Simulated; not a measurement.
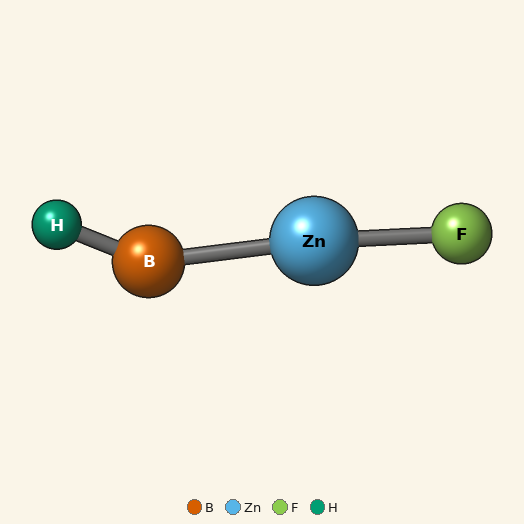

State: neutral, doublet. Computed geometry: PBE0-D4/def2-TZVP optimisation. No frequency run is at hand to confirm it as a minimum. Properties computed with UKS ωB97M-V/def2-TZVPP.

Computed properties:

The species is BFHZn (`[BH][Zn][F]`).
- ⟨S²⟩ of the determinant: 0.752

Time and hardware: the wB97M-V/def2-TZVPP run behind this (4 atoms in its input) took 27 s of wall time on 2 threads of Arm Neoverse V2. The host was shared with other jobs. The program was a development build.
